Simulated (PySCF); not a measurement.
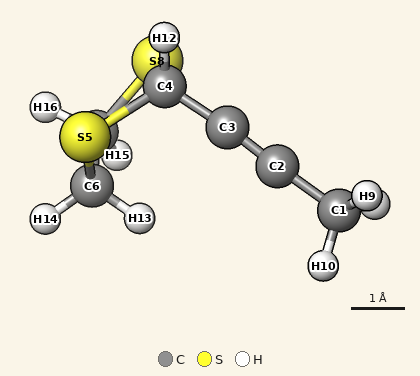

**Figure 1.** The input geometry (ball-and-stick view, seen at a tilt; atoms are numbered from 1 in the order of the input).

## Run report: C₆H₈S₂, NMR shielding calculation

System: C₆H₈S₂, SMILES CC#CC1SCCS1.
Method: GIAO PBE0/pcSseg-1 NMR shielding, non-relativistic, gas phase (PySCF 2.14.0).

The geometry comes from this level: GFN2-xTB. Figures and captions count atoms from 1; the log counts them from 0 in places.

Input:
```
{"job": {"kind": "nmr", "xc": "PBE0", "basis": "pcSseg-1"}, "charge": 0, "multiplicity": 1}
C      3.079670    -0.729918    -0.579093
C      1.924951    -0.003266    -0.107031
C      1.000219     0.645569     0.299876
C     -0.191050     1.312120     0.739070
S     -1.163947     0.247705     1.860877
C     -1.789378    -0.715624     0.452929
C     -2.392831     0.262553    -0.532450
S     -1.285823     1.713805    -0.699741
H      3.977971    -0.374443    -0.075618
H      2.956903    -1.793451    -0.375635
H      3.193189    -0.584923    -1.653129
H      0.024948     2.247838     1.254893
H     -0.945484    -1.254237     0.018684
H     -2.529921    -1.419481     0.827417
H     -2.512907    -0.181190    -1.520133
H     -3.354108     0.635887    -0.177558
```

The first line tells a small driver script what to run in PySCF; the rest is the geometry in Å.

Launch command:
```bash
OMP_NUM_THREADS=1 python <driver script> task.json out
```

Log:
```
coarse grid: 14728 points
cycle   1  E = -1029.0498291269  dE =  1.118e+00  |g| = 3.695e-01  |ddm| = 4.227e+00
cycle   2  E = -1029.0562692646  dE = -6.440e-03  |g| = 3.529e-01  |ddm| = 1.110e+00
cycle   3  E = -1029.0847579020  dE = -2.849e-02  |g| = 1.046e-01  |ddm| = 4.943e-01
cycle   4  E = -1029.0867483959  dE = -1.990e-03  |g| = 5.863e-02  |ddm| = 1.447e-01
cycle   5  E = -1029.0875593241  dE = -8.109e-04  |g| = 1.190e-02  |ddm| = 5.654e-02
cycle   6  E = -1029.0875917657  dE = -3.244e-05  |g| = 3.409e-03  |ddm| = 1.786e-02
cycle   7  E = -1029.0875947147  dE = -2.949e-06  |g| = 9.293e-04  |ddm| = 5.365e-03
final grid: 133720 points
cycle   8  E = -1029.1421590034  dE = -2.891e-05  |g| = 9.863e-03  |ddm| = 4.376e-02
cycle   9  E = -1029.1421406208  dE =  1.838e-05  |g| = 1.301e-02  |ddm| = 2.499e-02
cycle  10  E = -1029.1421832359  dE = -4.262e-05  |g| = 9.776e-04  |ddm| = 1.522e-02
cycle  11  E = -1029.1421834729  dE = -2.370e-07  |g| = 1.607e-04  |ddm| = 1.297e-03
cycle  12  E = -1029.1421834778  dE = -4.951e-09  |g| = 8.038e-05  |ddm| = 2.617e-04
cycle  13  E = -1029.1421834790  dE = -1.181e-09  |g| = 4.429e-05  |ddm| = 1.249e-04
cycle  14  E = -1029.1421834795  dE = -4.827e-10  |g| = 1.109e-05  |ddm| = 4.440e-05
```

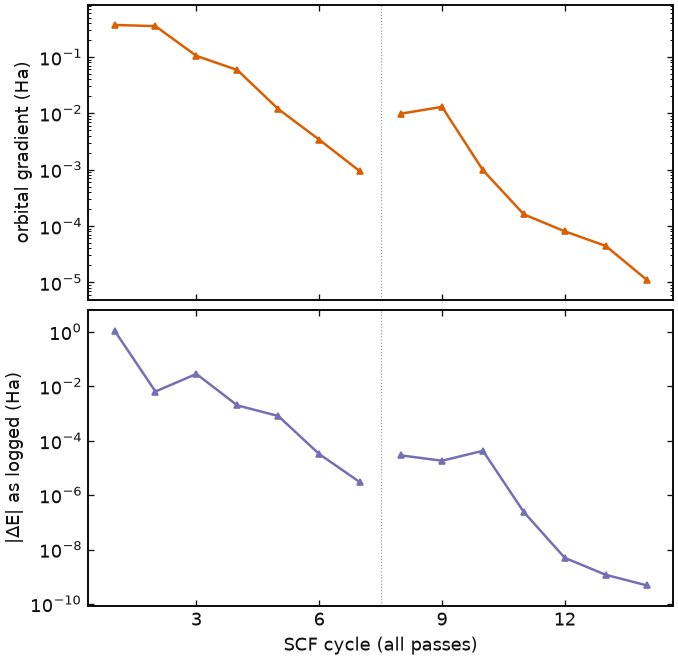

**Figure 2.** Convergence of the self-consistent field: orbital gradient and size of the energy change against the SCF cycle. The dotted line marks the change from a coarse to the final integration grid. The first 7 cycles use a coarse grid, the final grid takes over at cycle 8, and the field converges after 14 cycles in all.

```
converged SCF energy = -1029.1421834795

GIAO shielding tensors (ppm)
atom      isotropic    diamagn.    paramagn.     s11        s22        s33       span
  0 C      181.895     252.186     -70.291    174.540    174.974    196.172     21.631
  1 C       94.270     267.000    -172.730     15.732     41.046    226.031    210.298
  2 C      100.837     264.593    -163.757     -4.004     21.247    285.266    289.270
  3 C      136.592     249.813    -113.221     98.795    152.098    158.882     60.086
  4 S      345.119    1055.254    -710.135    132.218    318.936    584.202    451.984
  5 C      143.758     249.566    -105.808    106.840    156.091    168.343     61.504
  6 C      143.286     250.524    -107.238    101.863    159.909    168.086     66.223
  7 S      353.232    1055.295    -702.064    151.904    238.502    669.289    517.385
  8 H       29.690      26.158       3.532     24.272     27.621     37.179     12.907
  9 H       29.724      29.839      -0.115     24.243     28.581     36.348     12.106
 10 H       29.629      28.635       0.994     24.343     28.098     36.445     12.101
 11 H       27.032      29.550      -2.519     22.126     24.374     34.596     12.470
 12 H       28.262      30.870      -2.607     23.273     26.265     35.249     11.976
 13 H       28.532      29.240      -0.708     22.924     25.909     36.762     13.838
 14 H       28.376      29.762      -1.386     22.929     25.766     36.431     13.502
 15 H       28.538      29.318      -0.779     22.118     26.493     37.004     14.886
```

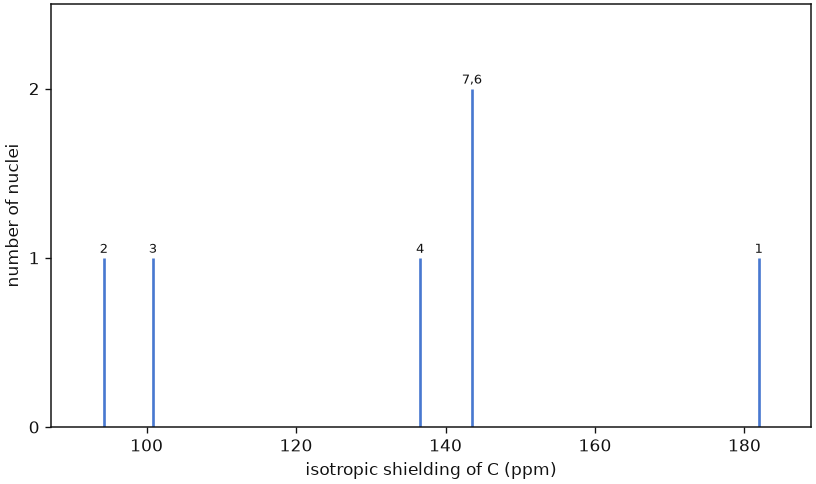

**Figure 3.** Isotropic shieldings of the carbon nuclei in this fixed geometry, labelled by atom number; shielding grows to the right, so chemical shift grows to the left. The least shielded is C2 (94.3 ppm), the most shielded C1 (181.9 ppm).

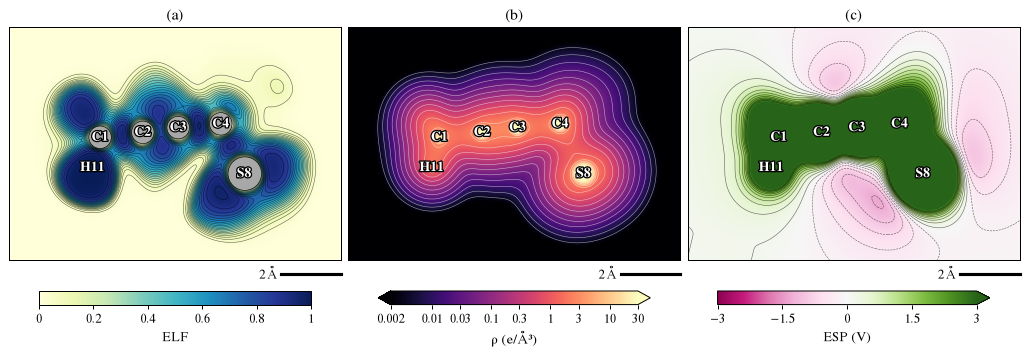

**Figure 4.** (a) ELF; (b) electron density; (c) electrostatic potential on the plane of atoms C3, C4 and S8. Grey discs, where drawn, cover atomic cores.

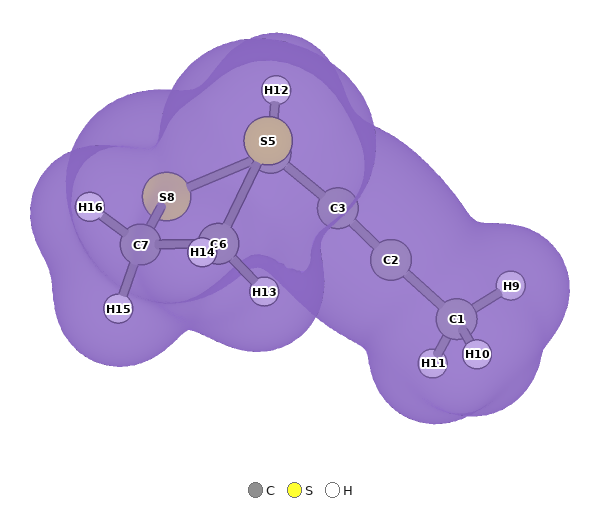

**Figure 5.** Isosurface of the total electron density at 0.05 e/Å³ (purple), seen at a tilt. At this value the surface is in one piece. On the grid the lowest density along these lines, outside the cores, is 2.7 e/Å³ (C–C, 1.20 Å), 1.2 e/Å³ (C–S, 1.82 Å) and 1.9 e/Å³ (C–H, 1.09 Å).

Key numbers:

- outcome: converged
- total energy: −1029.142183 hartree
- HOMO: −6.32 eV
- LUMO: −0.11 eV
- dipole moment: 2.22 D
- isotropic shielding, C: 94.3 to 181.9 ppm
- isotropic shielding, S: 345.1 to 353.2 ppm
- isotropic shielding, H: 27.0 to 29.7 ppm
- hardware: 1 CPU thread, shared host
- wall time: 38 s
- peak memory: 0.84 GiB

Hardware used: one thread of Arm Neoverse V1. The machine was shared with other jobs.
